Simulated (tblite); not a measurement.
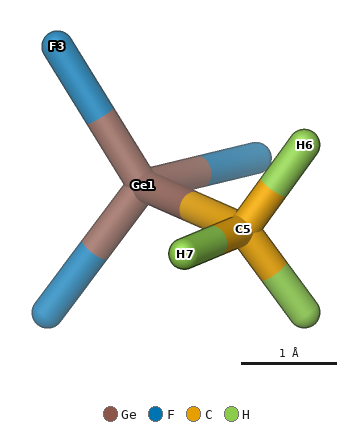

**Figure 1.** The input geometry (stick view, seen at a tilt; atoms are numbered from 1 in the order of the input). Sticks mark near contacts.

**Geometry relaxation, with input and output: CH$_{3}$F$_{3}$Ge**

CH$_{3}$F$_{3}$Ge, computed with GFN2-xTB geometry optimisation, gas phase (tblite 0.8.0).

Input:
```
{"job": {"kind": "relax", "xc": "GFN2-xTB", "basis": "xTB"}, "charge": 0, "multiplicity": 1}
Ge     0.863880     0.067836    -0.083831
F      1.562137    -1.166553    -1.135795
F      1.462428     1.649112    -0.435085
F      1.394573    -0.340439     1.558750
C     -1.049648    -0.028049    -0.010044
H     -1.390368     0.747624     0.725621
H     -1.537896     0.163409    -1.000426
H     -1.342123    -1.045230     0.349680
```

The first line tells a small driver script what to run in tblite; the rest is the geometry in Å.

Machine: 1 CPU thread, shared host.

Launch command:
```bash
OMP_NUM_THREADS=1 python <driver script> task.json out
```

What the program printed:
```
step      E/eV     max force
  0    -541.88252    1.623
  1    -541.95052    0.489
  2    -541.97440    0.345
  3    -541.98421    0.332
  4    -542.01423    0.432
  5    -542.03037    0.509
  6    -542.04729    0.381
  7    -542.05483    0.302
  8    -542.05967    0.257
  9    -542.06330    0.200
 10    -542.06536    0.124
 11    -542.06618    0.105
 12    -542.06664    0.056
 13    -542.06700    0.067
 14    -542.06732    0.054
 15    -542.06757    0.059
 16    -542.06780    0.061
 17    -542.06817    0.104
 18    -542.06875    0.131
 19    -542.06938    0.107
 20    -542.06972    0.046
 21    -542.06983    0.022
 22    -542.06988    0.025
 23    -542.06996    0.032
 24    -542.07007    0.040
 25    -542.07019    0.034
 26    -542.07027    0.022
 27    -542.07030    0.016
 28    -542.07032    0.015
 29    -542.07035    0.012
 30    -542.07037    0.009
 31    -542.07038    0.006
```

Trajectory as extended XYZ (Å, eV, eV/Å), 26 of the 32 frames kept, from step=0 to step=31:
```
8
Properties=species:S:1:pos:R:3:forces:R:3 step=0 energy=-541.88252
Ge    0.8639    0.0678   -0.0838    0.3450  -0.5340   0.3420
F     1.5621   -1.1666   -1.1358    0.0640   0.4550   0.2590
F     1.4624    1.6491   -0.4351    0.2450  -0.1230  -0.0400
F     1.3946   -0.3404    1.5588    0.1540   0.1720  -0.5350
C    -1.0496   -0.0280   -0.0100   -1.6220   0.0680  -0.0050
H    -1.3904    0.7476    0.7256    0.1750  -0.7370  -0.6510
H    -1.5379    0.1634   -1.0004    0.4540  -0.1600   0.8950
H    -1.3421   -1.0452    0.3497    0.1850   0.8580  -0.2650
8
Properties=species:S:1:pos:R:3:forces:R:3 step=1 energy=-541.95052
Ge    0.8688    0.0602   -0.0789   -0.1270  -0.3370   0.2380
F     1.5631   -1.1600   -1.1321    0.1240   0.3550   0.1960
F     1.4659    1.6474   -0.4357    0.2360  -0.1680  -0.0240
F     1.3968   -0.3380    1.5511    0.2080   0.1240  -0.3880
C    -1.0728   -0.0271   -0.0101   -0.4860   0.0050   0.0480
H    -1.3879    0.7371    0.7163   -0.0550  -0.3520  -0.2950
H    -1.5314    0.1611   -0.9876    0.1210  -0.0510   0.3410
H    -1.3395   -1.0330    0.3459   -0.0210   0.4250  -0.1160
8
Properties=species:S:1:pos:R:3:forces:R:3 step=2 energy=-541.97440
Ge    0.8664    0.0510   -0.0725   -0.2780  -0.0900   0.0950
F     1.5662   -1.1506   -1.1269    0.1560   0.2650   0.1420
F     1.4721    1.6430   -0.4363    0.1880  -0.2560   0.0030
F     1.4021   -0.3346    1.5407    0.2500   0.0710  -0.2270
C    -1.0876   -0.0268   -0.0090    0.1960  -0.0210   0.0020
H    -1.3889    0.7272    0.7079   -0.2260   0.0140   0.0440
H    -1.5276    0.1596   -0.9777   -0.1030   0.0310  -0.0910
H    -1.3396   -1.0211    0.3426   -0.1840  -0.0140   0.0330
8
Properties=species:S:1:pos:R:3:forces:R:3 step=4 energy=-542.01423
Ge    0.8410    0.0334   -0.0567    0.0940   0.3540  -0.1970
F     1.5866   -1.1108   -1.1053    0.1510   0.0690   0.0150
F     1.4987    1.6083   -0.4364    0.0350  -0.3460   0.0360
F     1.4360   -0.3235    1.5053    0.2770  -0.0390   0.1300
C    -1.0946   -0.0273   -0.0087    0.0700   0.0160  -0.0110
H    -1.4134    0.7161    0.7017   -0.2340   0.2270   0.2010
H    -1.5319    0.1605   -0.9731   -0.1390   0.0530  -0.2770
H    -1.3594   -1.0089    0.3421   -0.2540  -0.3340   0.1020
8
Properties=species:S:1:pos:R:3:forces:R:3 step=5 energy=-542.03037
Ge    0.8301    0.0307   -0.0521    0.2390   0.3950  -0.2130
F     1.5995   -1.0896   -1.0943    0.1400  -0.0190  -0.0550
F     1.5128    1.5848   -0.4359    0.0040  -0.2610   0.0210
F     1.4580   -0.3186    1.4898    0.2550  -0.0660   0.2290
C    -1.0977   -0.0273   -0.0086   -0.1750   0.0040   0.0220
H    -1.4297    0.7143    0.7018   -0.1700   0.1910   0.1440
H    -1.5364    0.1618   -0.9754   -0.0840   0.0330  -0.2070
H    -1.3737   -1.0083    0.3435   -0.2090  -0.2770   0.0590
8
Properties=species:S:1:pos:R:3:forces:R:3 step=6 energy=-542.04729
Ge    0.8221    0.0342   -0.0503    0.2410   0.2210  -0.0790
F     1.6173   -1.0657   -1.0828    0.1170  -0.1000  -0.1290
F     1.5294    1.5535   -0.4351    0.0360  -0.0150  -0.0350
F     1.4883   -0.3141    1.4762    0.1820  -0.0630   0.2320
C    -1.1061   -0.0277   -0.0076   -0.3760  -0.0130   0.0560
H    -1.4515    0.7150    0.7038   -0.0780   0.0840   0.0250
H    -1.5428    0.1638   -0.9810   -0.0040  -0.0050  -0.0500
H    -1.3938   -1.0115    0.3457   -0.1180  -0.1090  -0.0200
8
Properties=species:S:1:pos:R:3:forces:R:3 step=7 energy=-542.05483
Ge    0.8226    0.0397   -0.0509    0.1040   0.0050   0.0500
F     1.6267   -1.0580   -1.0807    0.0890  -0.0970  -0.1320
F     1.5368    1.5409   -0.4355    0.0900   0.1570  -0.0760
F     1.5039   -0.3135    1.4751    0.1210  -0.0390   0.1580
C    -1.1152   -0.0281   -0.0060   -0.2970  -0.0160   0.0520
H    -1.4619    0.7172    0.7054   -0.0500   0.0220  -0.0290
H    -1.5457    0.1646   -0.9848    0.0180  -0.0220   0.0300
H    -1.4043   -1.0151    0.3463   -0.0750  -0.0100  -0.0540
8
Properties=species:S:1:pos:R:3:forces:R:3 step=9 energy=-542.06330
Ge    0.8268    0.0437   -0.0484   -0.0510  -0.1520   0.1160
F     1.6394   -1.0566   -1.0861    0.0100  -0.0180  -0.0520
F     1.5485    1.5394   -0.4403    0.0760   0.1720  -0.0700
F     1.5240   -0.3151    1.4829    0.0400   0.0000   0.0200
C    -1.1343   -0.0293   -0.0022    0.0480  -0.0070   0.0190
H    -1.4748    0.7214    0.7063   -0.0600  -0.0150  -0.0350
H    -1.5483    0.1643   -0.9876    0.0000  -0.0180   0.0450
H    -1.4184   -1.0201    0.3443   -0.0640   0.0390  -0.0420
8
Properties=species:S:1:pos:R:3:forces:R:3 step=10 energy=-542.06536
Ge    0.8271    0.0415   -0.0447   -0.0170  -0.0860   0.0710
F     1.6444   -1.0558   -1.0888   -0.0250   0.0080  -0.0160
F     1.5547    1.5420   -0.4435    0.0170   0.0750  -0.0380
F     1.5326   -0.3155    1.4855    0.0200   0.0030  -0.0030
C    -1.1403   -0.0299   -0.0004    0.1240  -0.0010   0.0060
H    -1.4811    0.7223    0.7056   -0.0570  -0.0150  -0.0230
H    -1.5492    0.1638   -0.9874    0.0000  -0.0100   0.0270
H    -1.4252   -1.0208    0.3427   -0.0630   0.0270  -0.0240
8
Properties=species:S:1:pos:R:3:forces:R:3 step=11 energy=-542.06618
Ge    0.8270    0.0392   -0.0419    0.0250  -0.0150   0.0280
F     1.6462   -1.0549   -1.0899   -0.0390   0.0130  -0.0020
F     1.5577    1.5439   -0.4455   -0.0240   0.0060  -0.0150
F     1.5369   -0.3155    1.4862    0.0170  -0.0010   0.0010
C    -1.1411   -0.0301    0.0004    0.1050   0.0000   0.0030
H    -1.4849    0.7223    0.7048   -0.0420  -0.0150  -0.0180
H    -1.5495    0.1634   -0.9867    0.0110  -0.0050   0.0160
H    -1.4294   -1.0205    0.3415   -0.0530   0.0170  -0.0140
8
Properties=species:S:1:pos:R:3:forces:R:3 step=12 energy=-542.06664
Ge    0.8276    0.0376   -0.0399    0.0470   0.0310   0.0020
F     1.6462   -1.0542   -1.0905   -0.0410   0.0100   0.0020
F     1.5586    1.5449   -0.4467   -0.0450  -0.0320  -0.0020
F     1.5392   -0.3155    1.4865    0.0200  -0.0050   0.0110
C    -1.1395   -0.0302    0.0008    0.0520  -0.0010   0.0030
H    -1.4875    0.7218    0.7039   -0.0240  -0.0140  -0.0160
H    -1.5493    0.1630   -0.9859    0.0270  -0.0020   0.0090
H    -1.4323   -1.0198    0.3406   -0.0370   0.0120  -0.0090
8
Properties=species:S:1:pos:R:3:forces:R:3 step=14 energy=-542.06732
Ge    0.8307    0.0372   -0.0370    0.0170   0.0390  -0.0020
F     1.6434   -1.0532   -1.0914   -0.0300   0.0010  -0.0020
F     1.5569    1.5452   -0.4486   -0.0410  -0.0330   0.0030
F     1.5431   -0.3159    1.4879    0.0290  -0.0050   0.0160
C    -1.1346   -0.0304    0.0017   -0.0410  -0.0030   0.0030
H    -1.4918    0.7203    0.7018    0.0100  -0.0050  -0.0060
H    -1.5470    0.1625   -0.9843    0.0530   0.0050  -0.0100
H    -1.4378   -1.0180    0.3389    0.0030   0.0020  -0.0020
8
Properties=species:S:1:pos:R:3:forces:R:3 step=15 energy=-542.06757
Ge    0.8325    0.0380   -0.0359   -0.0180   0.0090   0.0130
F     1.6415   -1.0528   -1.0920   -0.0240  -0.0010  -0.0040
F     1.5552    1.5447   -0.4493   -0.0260  -0.0100  -0.0010
F     1.5454   -0.3163    1.4890    0.0290  -0.0020   0.0090
C    -1.1334   -0.0306    0.0021   -0.0470  -0.0030   0.0020
H    -1.4933    0.7197    0.7008    0.0160   0.0040   0.0020
H    -1.5448    0.1624   -0.9840    0.0540   0.0080  -0.0230
H    -1.4401   -1.0174    0.3381    0.0160  -0.0060   0.0020
8
Properties=species:S:1:pos:R:3:forces:R:3 step=16 energy=-542.06780
Ge    0.8336    0.0389   -0.0346   -0.0480  -0.0250   0.0290
F     1.6393   -1.0526   -1.0926   -0.0200   0.0000  -0.0030
F     1.5532    1.5440   -0.4500   -0.0110   0.0140  -0.0060
F     1.5482   -0.3166    1.4902    0.0260   0.0030  -0.0020
C    -1.1331   -0.0308    0.0025   -0.0310  -0.0010   0.0000
H    -1.4946    0.7194    0.7001    0.0140   0.0130   0.0100
H    -1.5417    0.1625   -0.9843    0.0480   0.0100  -0.0330
H    -1.4419   -1.0170    0.3375    0.0210  -0.0140   0.0040
8
Properties=species:S:1:pos:R:3:forces:R:3 step=17 energy=-542.06817
Ge    0.8344    0.0396   -0.0320   -0.0710  -0.0620   0.0440
F     1.6357   -1.0521   -1.0935   -0.0170   0.0020   0.0000
F     1.5500    1.5433   -0.4512    0.0040   0.0380  -0.0090
F     1.5530   -0.3170    1.4920    0.0220   0.0090  -0.0160
C    -1.1333   -0.0312    0.0032   -0.0030   0.0010  -0.0020
H    -1.4962    0.7191    0.6991    0.0080   0.0240   0.0180
H    -1.5362    0.1628   -0.9854    0.0340   0.0120  -0.0420
H    -1.4443   -1.0168    0.3367    0.0230  -0.0240   0.0060
8
Properties=species:S:1:pos:R:3:forces:R:3 step=19 energy=-542.06938
Ge    0.8333    0.0384   -0.0194   -0.0510  -0.0850   0.0400
F     1.6203   -1.0495   -1.0963   -0.0100  -0.0020   0.0120
F     1.5375    1.5419   -0.4558    0.0140   0.0490   0.0030
F     1.5724   -0.3178    1.4968    0.0100   0.0170  -0.0360
C    -1.1339   -0.0323    0.0055    0.0450   0.0080  -0.0070
H    -1.5019    0.7192    0.6963   -0.0130   0.0340   0.0170
H    -1.5130    0.1648   -0.9919   -0.0110   0.0070  -0.0280
H    -1.4519   -1.0170    0.3337    0.0150  -0.0280  -0.0010
8
Properties=species:S:1:pos:R:3:forces:R:3 step=20 energy=-542.06972
Ge    0.8317    0.0363   -0.0146   -0.0120  -0.0420   0.0150
F     1.6151   -1.0485   -1.0966   -0.0050  -0.0110   0.0120
F     1.5336    1.5420   -0.4570    0.0010   0.0230   0.0150
F     1.5787   -0.3176    1.4971    0.0120   0.0120  -0.0260
C    -1.1336   -0.0325    0.0059    0.0270   0.0070  -0.0020
H    -1.5036    0.7198    0.6957   -0.0140   0.0220   0.0030
H    -1.5055    0.1657   -0.9945   -0.0200   0.0020  -0.0090
H    -1.4534   -1.0174    0.3328    0.0100  -0.0140  -0.0090
8
Properties=species:S:1:pos:R:3:forces:R:3 step=21 energy=-542.06983
Ge    0.8310    0.0350   -0.0137    0.0080  -0.0070  -0.0020
F     1.6142   -1.0484   -1.0961   -0.0030  -0.0170   0.0080
F     1.5331    1.5423   -0.4567   -0.0090   0.0040   0.0200
F     1.5796   -0.3172    1.4962    0.0160   0.0070  -0.0130
C    -1.1333   -0.0324    0.0059    0.0050   0.0050   0.0020
H    -1.5038    0.7202    0.6957   -0.0090   0.0110  -0.0060
H    -1.5048    0.1659   -0.9951   -0.0160   0.0000   0.0020
H    -1.4530   -1.0177    0.3326    0.0080  -0.0040  -0.0120
8
Properties=species:S:1:pos:R:3:forces:R:3 step=22 energy=-542.06988
Ge    0.8308    0.0344   -0.0138    0.0130   0.0100  -0.0090
F     1.6144   -1.0488   -1.0957   -0.0020  -0.0190   0.0050
F     1.5332    1.5425   -0.4560   -0.0130  -0.0040   0.0210
F     1.5796   -0.3169    1.4954    0.0190   0.0040  -0.0050
C    -1.1331   -0.0322    0.0058   -0.0070   0.0040   0.0010
H    -1.5039    0.7206    0.6957   -0.0050   0.0040  -0.0100
H    -1.5057    0.1659   -0.9950   -0.0110  -0.0010   0.0080
H    -1.4524   -1.0179    0.3324    0.0070   0.0030  -0.0110
8
Properties=species:S:1:pos:R:3:forces:R:3 step=24 energy=-542.07007
Ge    0.8309    0.0328   -0.0133    0.0060   0.0360  -0.0170
F     1.6134   -1.0516   -1.0942    0.0000  -0.0200   0.0000
F     1.5314    1.5432   -0.4526   -0.0120  -0.0100   0.0160
F     1.5838   -0.3155    1.4931    0.0200  -0.0030   0.0100
C    -1.1329   -0.0313    0.0058   -0.0270  -0.0010  -0.0070
H    -1.5055    0.7224    0.6946    0.0070  -0.0170  -0.0130
H    -1.5071    0.1661   -0.9950    0.0040  -0.0010   0.0130
H    -1.4511   -1.0184    0.3304    0.0010   0.0180  -0.0030
8
Properties=species:S:1:pos:R:3:forces:R:3 step=25 energy=-542.07019
Ge    0.8312    0.0322   -0.0120   -0.0030   0.0310  -0.0130
F     1.6111   -1.0540   -1.0934    0.0000  -0.0160   0.0010
F     1.5285    1.5435   -0.4501   -0.0050  -0.0030   0.0090
F     1.5894   -0.3146    1.4921    0.0150  -0.0040   0.0090
C    -1.1330   -0.0307    0.0059   -0.0210  -0.0040  -0.0100
H    -1.5073    0.7235    0.6932    0.0110  -0.0240  -0.0080
H    -1.5061    0.1664   -0.9954    0.0070   0.0010   0.0070
H    -1.4509   -1.0185    0.3285   -0.0050   0.0190   0.0060
8
Properties=species:S:1:pos:R:3:forces:R:3 step=26 energy=-542.07027
Ge    0.8314    0.0322   -0.0107   -0.0070   0.0150  -0.0050
F     1.6088   -1.0558   -1.0930   -0.0010  -0.0090   0.0040
F     1.5260    1.5438   -0.4486    0.0030   0.0080   0.0040
F     1.5943   -0.3142    1.4919    0.0080  -0.0030   0.0010
C    -1.1333   -0.0305    0.0059   -0.0070  -0.0040  -0.0110
H    -1.5087    0.7238    0.6920    0.0090  -0.0210   0.0000
H    -1.5041    0.1667   -0.9958    0.0030   0.0020  -0.0040
H    -1.4514   -1.0183    0.3273   -0.0090   0.0120   0.0110
8
Properties=species:S:1:pos:R:3:forces:R:3 step=27 energy=-542.07030
Ge    0.8314    0.0325   -0.0100   -0.0040   0.0010   0.0010
F     1.6075   -1.0565   -1.0929   -0.0030  -0.0040   0.0070
F     1.5248    1.5440   -0.4481    0.0060   0.0130   0.0010
F     1.5967   -0.3141    1.4920    0.0030  -0.0010  -0.0050
C    -1.1334   -0.0305    0.0057    0.0030  -0.0040  -0.0090
H    -1.5092    0.7235    0.6915    0.0050  -0.0130   0.0040
H    -1.5028    0.1669   -0.9962   -0.0010   0.0030  -0.0100
H    -1.4520   -1.0180    0.3269   -0.0100   0.0050   0.0110
8
Properties=species:S:1:pos:R:3:forces:R:3 step=29 energy=-542.07035
Ge    0.8312    0.0331   -0.0097    0.0050  -0.0100   0.0040
F     1.6063   -1.0578   -1.0922   -0.0040   0.0020   0.0080
F     1.5242    1.5450   -0.4472    0.0050   0.0110   0.0000
F     1.5991   -0.3141    1.4915   -0.0030   0.0020  -0.0110
C    -1.1336   -0.0308    0.0049    0.0090  -0.0020  -0.0010
H    -1.5092    0.7222    0.6913    0.0000   0.0030   0.0070
H    -1.5020    0.1673   -0.9972   -0.0050   0.0010  -0.0110
H    -1.4531   -1.0173    0.3274   -0.0080  -0.0070   0.0040
8
Properties=species:S:1:pos:R:3:forces:R:3 step=30 energy=-542.07037
Ge    0.8312    0.0332   -0.0098    0.0060  -0.0060   0.0020
F     1.6062   -1.0585   -1.0915   -0.0030   0.0020   0.0060
F     1.5244    1.5458   -0.4465    0.0030   0.0050   0.0000
F     1.5998   -0.3139    1.4908   -0.0030   0.0010  -0.0080
C    -1.1336   -0.0309    0.0044    0.0040  -0.0010   0.0020
H    -1.5089    0.7217    0.6914    0.0000   0.0060   0.0040
H    -1.5025    0.1674   -0.9976   -0.0020  -0.0010  -0.0040
H    -1.4534   -1.0171    0.3277   -0.0050  -0.0070  -0.0020
8
Properties=species:S:1:pos:R:3:forces:R:3 step=31 energy=-542.07038
Ge    0.8312    0.0331   -0.0100    0.0030   0.0000   0.0000
F     1.6062   -1.0589   -1.0910   -0.0020   0.0010   0.0030
F     1.5246    1.5462   -0.4460    0.0010   0.0010   0.0000
F     1.5999   -0.3138    1.4902   -0.0020   0.0000  -0.0040
C    -1.1336   -0.0309    0.0042    0.0000  -0.0010   0.0030
H    -1.5088    0.7217    0.6915    0.0020   0.0040   0.0010
H    -1.5030    0.1674   -0.9978    0.0010  -0.0020   0.0010
H    -1.4535   -1.0171    0.3278   -0.0030  -0.0040  -0.0040
```

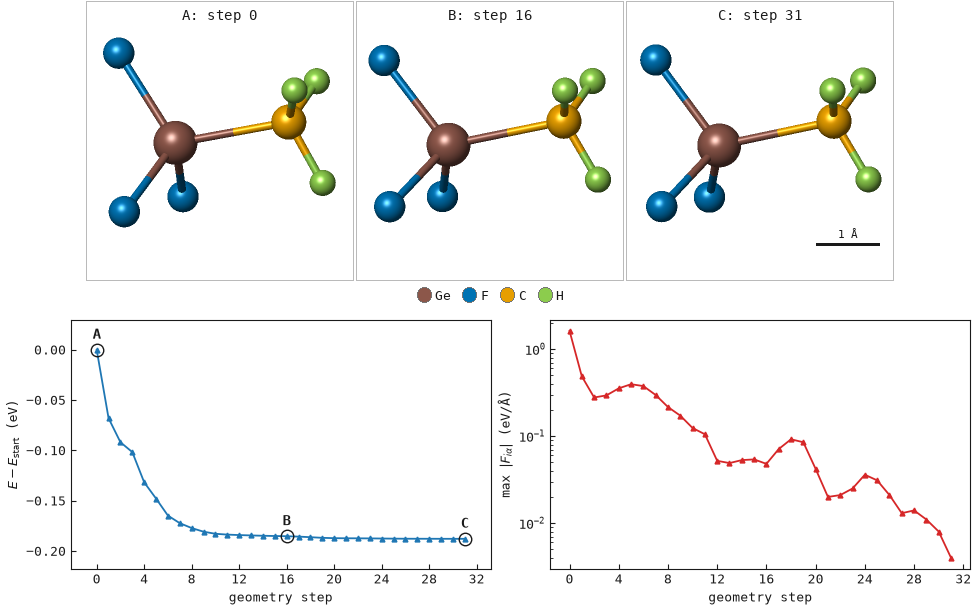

**Figure 2.** Frames of the relaxation (ball-and-stick view, seen at a tilt) above the curves, on which the letters mark them (steps are counted from 0).

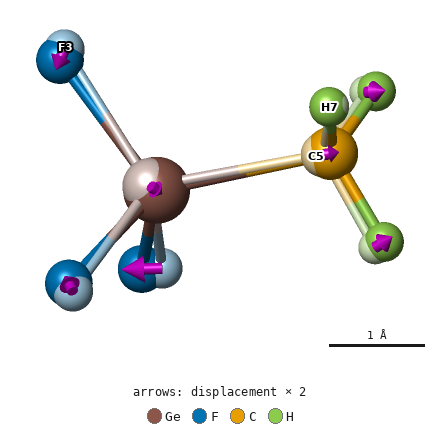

**Figure 3.** Start (faint) and end (solid) with the displacements as pink arrows, magnified 2 times (ball-and-stick view, seen at a tilt). The two geometries are laid on each other by the best rigid fit. F4 moves most after the best rigid fit: 0.22 Å. By element the largest moves are F 0.22 Å, H 0.13 Å, Ge 0.09 Å, C 0.09 Å. Among the contacts that change: Ge1–C5 1.917 → 1.966 Å, Ge1–F2 1.766 → 1.721 Å, C5–H6 1.122 → 1.086 Å, Ge1–F3 1.727 → 1.721 Å. Among the angles that change: F4–Ge1–C5 104.6° → 115.7°, F2–Ge1–F3 112.5° → 102.6°, F3–Ge1–F4 107.2° → 102.6°. After 31 geometry steps the energy has fallen by 0.188 eV. Largest force component: 1.6 eV/Å at the start, 0.004 eV/Å at the end. (Atoms are counted from 1 in the order of the input.)

Summary:

| quantity | value |
| --- | --- |
| outcome | converged |
| total energy | −542.0704 eV |
| peak memory | 0.18 GiB |

Timing: the GFN2-xTB geometry optimisation behind this (8 atoms in its input) needed 0.29 s (wall time) on one thread of Arm Neoverse V1. The machine was shared with other jobs.
